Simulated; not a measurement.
**Run report: SrHfO3, single-point calculation**

- system: SrHfO3 (Pm-3m, 5 atoms in the cell)
- method: DFT PBEsol, scalar-relativistic, plane waves, PAW, no spin polarisation

It belongs to a series of runs on one base structure; here: bands on a fine mesh, Fermi surface. Figures and captions count atoms from 1; the log counts them from 0 in places.

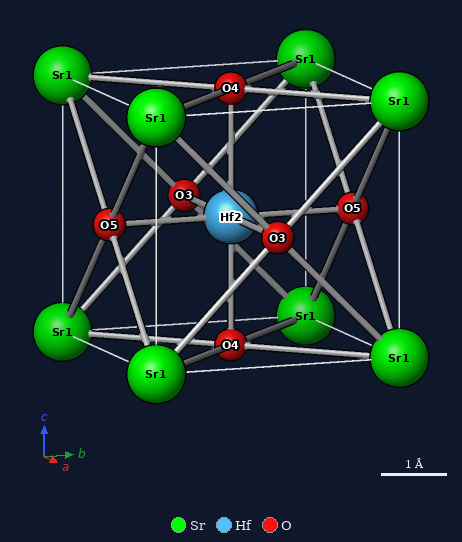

*The structure as given in the input (ball-and-stick view of the cell of the calculation, seen slightly off an axis; atoms are numbered from 1 in the order of the input).*

The input:
```yaml
crystal:
  lattice:
    - [4.0690007951, 0.0, 0.0]
    - [0.0, 4.0690007951, 0.0]
    - [0.0, 0.0, 4.0690007951]
  atoms:
    - { symbol: Sr, position: [0.0, 0.0, 0.0] }
    - { symbol: Hf, position: [0.5, 0.5, 0.5] }
    - { symbol: O, position: [0.0, 0.5, 0.5] }
    - { symbol: O, position: [0.5, 0.5, 0.0] }
    - { symbol: O, position: [0.5, 0.0, 0.5] }
basis:
  ecutwfc: 420
  ecutrho_ratio: 4
kpoints:
  mp_grid: { grid: [8, 8, 8] }
hamiltonian:
  xc: pbesol
scf:
  occupations: { method: gaussian, width: 0.05 }
output:
  forces: true
  stress: true
  eigenvalues: true
  eigenstates:
    nscf_kmesh: { grid: [12, 12, 12] }
    de_dk: true
    e_range: [-2.5, 6.266635118473]
  write_density: true
  write_potential: true
  elf: true
  volumetric_format: npy
```

Run on 8 threads of Arm Neoverse V1, 24 GiB of memory available, shared host.

Command:
```bash
dft run input.yaml --threads 8 --pin off --max-ram 15360MiB --backend cpu --events-out ev --progress --plain --runs-dir out
```

Log:
```
Engine: dft, aarch64-unknown-linux-gnu
Pseudopotentials: kind: paw
Pseudopotential: Sr, paw, valence charge 10, recommended cutoff 420 eV (normal), Sr.paw
Pseudopotential: Hf, paw, valence charge 26, recommended cutoff 420 eV (normal), Hf.paw
Pseudopotential: O, paw, valence charge 6, recommended cutoff 420 eV (normal), O.paw
Functional definition: PBEsol
  exchange = pbesol_x
  correlation = pbesol_c
Crystal: 5 atoms, lattice volume = 67.370 Å³
Basis set: ecut = 420 eV, 1357 PW (Γ), exchange–correlation on 60×60×60 points (8 copies of the dense FFT grid, shifted against one another)
Bands: 33, of which v1, the nominal top of the filled ones, is band 27 counted from 1 (26 counted from 0)
Symmetry: 48 space group operations
Space group: Pm-3m (ITA 221), of the structure as read, at distance tolerance 4.1e-5 Å
k-points: 35 of 512
Non-local potential: Sr, projectors of the file, l = 0: 3, l = 1: 2, l = 2: 2
Non-local potential: Hf, projectors of the file, l = 0: 3, l = 1: 2, l = 2: 2, l = 3: 3
Non-local potential: O, projectors of the file, l = 0: 2, l = 1: 2, l = 2: 1
PAW form: soft (Blöchl's): semilocal exchange-correlation on the pseudo side does not see the compensation charge
PAW frozen core: Sr, regenerated for the run's functional, and the local potential with it (the file was generated under x = pbe(κ = 0.804, μ = 0.2195149727645171), c = pbe(β = 0.06672455060314922))
PAW frozen core: Hf, regenerated for the run's functional, and the local potential with it (the file was generated under x = pbe(κ = 0.804, μ = 0.2195149727645171), c = pbe(β = 0.06672455060314922))
PAW frozen core: O, regenerated for the run's functional, and the local potential with it (the file was generated under x = pbe(κ = 0.804, μ = 0.2195149727645171), c = pbe(β = 0.06672455060314922))
PAW one-centre angular grid: Sr, 110 points (default); XC on 64 Gauss nodes
PAW one-centre angular grid: Hf, 590 points (default); XC on 64 Gauss nodes
PAW one-centre angular grid: O, 110 points (default); XC on 64 Gauss nodes
Initial density: superposition of atomic densities (neutral atoms: chi_scale 0, normalization atom), corrected by the library's trained network
Initial wavefunctions: pseudopotential atomic-orbital guess
Functional: x = pbesol(κ = 0.804, μ = 0.12345679012345678), c = pbesol(β = 0.046)
SCF iter   1: F=—  HF=-20781.993062 eV  |F-HF|=—  |Δ(HF+E_count)|=         —  Δρ=1.64e-2  dr2=1.50e-1  ethr=1.77e-3  ⟨swp⟩=7.6  Hψ=5122  notcnv=0  defer=2
preconditioner: auto → Resta (q_TF=auto, 2.630 Å⁻¹)  ε∞=4.5  [insulator: Δε(μ)=3.497 eV  Ē_g=17.036 eV  σ=0.050 eV  W_gap=1.00  n_scr=18 (ndim 8)  ℏωp=32.0 eV  f_vac=0.014  D(μ)=0.00/eV (n_scr^D=0)  ε∞_Penn≈4.5]
SCF iter   2: F=—  HF=-20781.954778 eV  |F-HF|=—  |Δ(HF+E_count)|=   3.83e-2  Δρ=2.76e-3  dr2=1.93e-3  ethr=2.79e-4  ⟨swp⟩=2.3  Hψ=2246  notcnv=0  defer=57
SCF iter   3: F=—  HF=-20781.954588 eV  |F-HF|=—  |Δ(HF+E_count)|=   1.91e-4  Δρ=1.22e-3  dr2=6.44e-4  ethr=3.57e-6  ⟨swp⟩=2.0  Hψ=1865  notcnv=0  defer=57
SCF iter   4: F=—  HF=-20781.954616 eV  |F-HF|=—  |Δ(HF+E_count)|=   2.89e-5  Δρ=6.15e-4  dr2=1.60e-4  ethr=1.19e-6  ⟨swp⟩=2.6  Hψ=1924  notcnv=0  defer=57
SCF iter   5: F=—  HF=-20781.954603 eV  |F-HF|=—  |Δ(HF+E_count)|=   1.39e-5  Δρ=1.17e-4  dr2=6.30e-6  ethr=2.97e-7  ⟨swp⟩=2.8  Hψ=2157  notcnv=0  defer=57
SCF iter   6: F=—  HF=-20781.954631 eV  |F-HF|=—  |Δ(HF+E_count)|=   2.81e-5  Δρ=3.48e-5  dr2=9.65e-7  ethr=1.17e-8  ⟨swp⟩=2.0  Hψ=2023  notcnv=0  defer=57
SCF iter   7: F=—  HF=-20781.954630 eV  |F-HF|=—  |Δ(HF+E_count)|=   9.00e-7  Δρ=5.41e-6  dr2=2.00e-8  ethr=1.79e-9  ⟨swp⟩=2.0  Hψ=1850  notcnv=0  defer=57
SCF iter   8: F=—  HF=-20781.954630 eV  |F-HF|=—  |Δ(HF+E_count)|=   6.26e-9  Δρ=1.65e-6  dr2=2.91e-9  ethr=3.70e-11  ⟨swp⟩=2.0  Hψ=2043  notcnv=0  defer=57
SCF iter   9: F=—  HF=-20781.954630 eV  |F-HF|=—  |Δ(HF+E_count)|=  2.91e-11  Δρ=5.82e-7  dr2=3.41e-10  ethr=5.40e-12  ⟨swp⟩=2.0  Hψ=2001  notcnv=0  defer=57
SCF iter  10: F=-20781.954630 eV  HF=-20781.954630 eV  |F-HF|=7.28e-12  |Δ(HF+E_count)|=  1.02e-10  Δρ=7.73e-8  dr2=2.02e-12  ethr=1.00e-12  ⟨swp⟩=11.3  Hψ=7430  notcnv=0
SCF 1 converged in 10 iterations: F = -20781.954630 eV  dr2 = 2.02e-12
  greatest PAW one-centre occupation: 0.999 electrons in one spin orbital (limit 2), on the Hf atom at site 1 (counted from 0), in its partial waves of l = 0
```

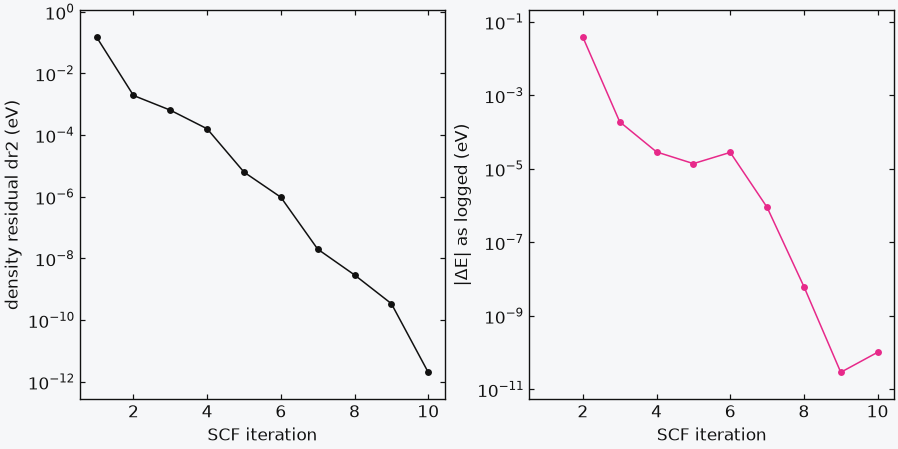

*Convergence of the self-consistent field: density residual dr2 and size of the energy change against the SCF iteration.*

The residual falls at every step.

```
NSCF: frozen V_eff on 84 k-points
SCF converged after 10 iterations
Free energy (F): -20781.954630 eV
Harris-Foulkes:  -20781.954630 eV  (|F-HF|=7.28e-12)
Internal energy: -20781.954630 eV  (E = F + TS)
E sigma→0 (E₀):  -20781.954630 eV
Fermi energy:    13.198009 eV
--- Per-component energies (eV) ---
  E_band       = -95.902728
  E_kinetic    = 1196.833760
  E_local      = -8163.926696  (includes V_loc(G=0)·N_el)
  E_nonlocal   = -887.857833
  E_hartree    = 3601.581340
  E_xc         = -690.825271
  E_vxc        = -711.781839  (∫ρ·V_xc dr)
  E_paw        = -9910.769853  (= ΣΔE_a)
  E_vpaw       = 1267.659822  (= ΣTr[D̂ρ^β])
  E_aug_tail   = 0.007422  (compensation charges beyond the density's cutoff)
  E_ewald      = -5928.488800
  E_core_change = 1.491303  (= ΣΔE_core)
  E_smearing   = -0.000000  (= −TS)
  E_closure    = 0.000000  (closes the sum)
  Σ components = -20781.954630   (vs F -20781.954630, Δ=0.00e0)
--- Forces (eV/Å), atoms counted from 1 ---
  atom   1  Sr    -0.00000000     0.00000000     0.00000000
  atom   2  Hf     0.00000000    -0.00000000     0.00000000
  atom   3  O      0.00000000    -0.00000000    -0.00000000
  atom   4  O     -0.00000000    -0.00000000     0.00000000
  atom   5  O      0.00000000    -0.00000000    -0.00000000
  max |Σ_I F_I| component: 1.35e-28 eV/Å
--- Stress (GPa, compression-positive) ---
        4.896481      -0.000000      -0.000000
       -0.000000       4.896481      -0.000000
       -0.000000      -0.000000       4.896481
  P = ⅓ Tr σ = 4.8965 GPa (48.965 kbar)
--- Band table (eV; the first three rows and the last of 35) ---
  k-point 0: bands = ["-48.0402", "-21.7314", "-16.9673", "-16.9673", "-16.9673", "-5.6633", "-4.9522", "-4.9522", "-3.7220", "-3.7220", "-3.7220", "2.1110", "2.1110", "2.1110", "2.1614", "2.1614", "2.1614", "2.1721", "9.3071", "9.3071", "9.3071", "10.2988", "10.2988", "10.2988", "11.1895", "11.1895", "11.1895", "15.0813", "15.0813", "15.0813", "16.0820", "16.3150", "16.3150"]
  k-point 1: bands = ["-48.0401", "-21.7299", "-16.9946", "-16.9663", "-16.9663", "-5.6606", "-4.9480", "-4.8850", "-3.7187", "-3.7187", "-3.6372", "2.1118", "2.1118", "2.1229", "2.1609", "2.1633", "2.1633", "2.1719", "9.0939", "9.2750", "9.2750", "10.1292", "10.1292", "10.1798", "10.6518", "11.1353", "11.1353", "15.1527", "15.4873", "15.4873", "16.4255", "16.5506", "16.5651"]
  k-point 2: bands = ["-48.0398", "-21.7264", "-17.0592", "-16.9640", "-16.9640", "-5.7302", "-4.9379", "-4.6018", "-3.7107", "-3.7107", "-3.4592", "2.1133", "2.1133", "2.1591", "2.1597", "2.1681", "2.1681", "2.1715", "8.4235", "9.2005", "9.2005", "9.7324", "9.7546", "9.7546", "9.9178", "11.0544", "11.0544", "15.3444", "16.4541", "16.4541", "17.0309", "17.1662", "17.4200"]
  k-point 34: bands = ["-48.0377", "-21.6970", "-17.1395", "-17.1395", "-17.1395", "-4.0281", "-4.0281", "-4.0281", "-3.9070", "-3.9070", "-3.9070", "2.1694", "2.1871", "2.1871", "2.1871", "2.2696", "2.2696", "2.2696", "6.7833", "7.2985", "7.2985", "7.7010", "7.7010", "7.7010", "11.3147", "11.3147", "11.3147", "17.6186", "17.6186", "17.6186", "19.8306", "19.8306", "19.8306"]
--- Fermi surface from the table of eigenstates not read: on its mesh, or on one of the eight of every second point, the electrons fill whole bands (an insulator's do; a metal wants a denser output.eigenstates.nscf_kmesh) ---
```

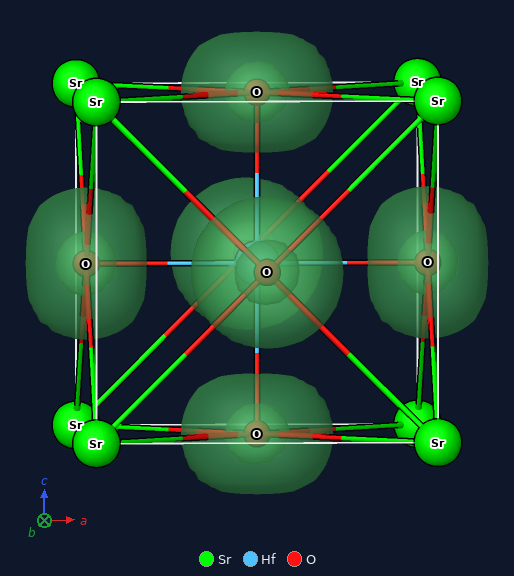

*Isosurface of the ELF at 0.7 (green), seen at an oblique angle. Core shells and regions of very low density are left out. Sticks mark near contacts. The outline is the cell set on symmetry axes.*

Profiles from the grid: Hf–O (2.03 Å): the ELF peaks at about 0.85 in the valence shell of O, 0.6 Å from its nucleus, and drops to about 0.20 between the two atoms. Sr–O (2.88 Å): the ELF is about 0.05 at the midpoint, which marks two separate closed shells. The fields are those of the smooth PAW valence density.

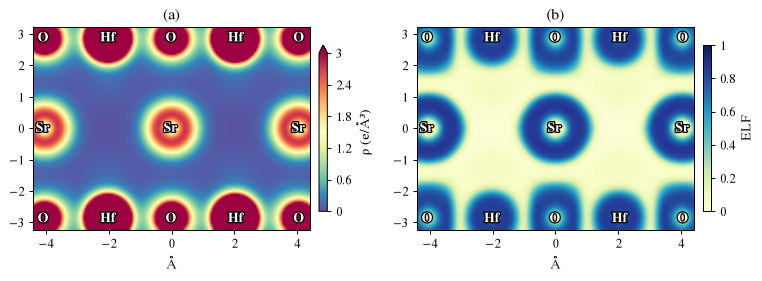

*(a) valence charge density (pseudo); (b) ELF on the (101̄) plane of the conventional cell.*

Hf–O (2.03 Å): ρ at the midpoint is about 0.88 e/Å³; the ELF peaks at about 0.85 in the valence shell of O, 0.6 Å from its nucleus, and drops to about 0.20 between the two atoms. Sr–O (2.88 Å): the density is about 0.12 e/Å³ at the midpoint; the ELF is about 0.05 at the midpoint (a largely ionic contact). Away from the nuclei the density in this plane falls to 0.03 e/Å³ at its lowest. The strong features right at Sr and Hf lie inside the PAW spheres (semicore, d or f shells) and say nothing about bonding.

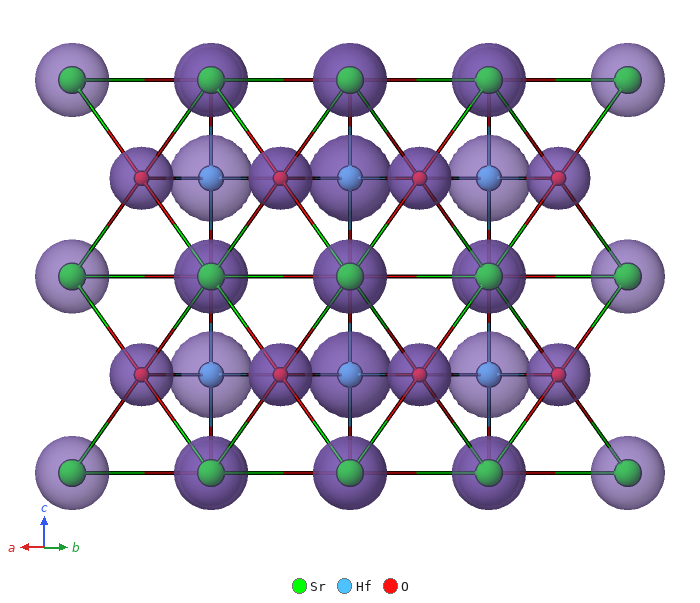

*Isosurface of the valence charge density (pseudo) at 1.5 e/Å³ (purple), seen along [110]. Sticks mark near contacts. The outline is the cell set on symmetry axes.*

At this value the density breaks into separate islands; it holds about 65 % of the electrons treated as valence (semicore included). It is pinched off along the Hf–O (2.03 Å) and Sr–O (2.88 Å) contacts. On the grid the lowest density along these lines, outside the cores, is 0.8 e/Å³ (Hf–O, 2.03 Å) and 0.12 e/Å³ (Sr–O, 2.88 Å).

Results in brief:

```csv
quantity,value
outcome,converged
space group (tolerance 0.01 Å),Pm-3m (221)
electrons treated,54
free energy,−20781.9546 eV
Fermi energy,13.198 eV
gap on the k-point mesh,3.77 eV
pressure,4.90 GPa
largest force (length of the vector),under 0.001 eV/Å
wall time,2.6 s (CPU time 17 s)
peak memory,0.48 GiB
```

Spin–orbit coupling is left out, which matters for Hf.
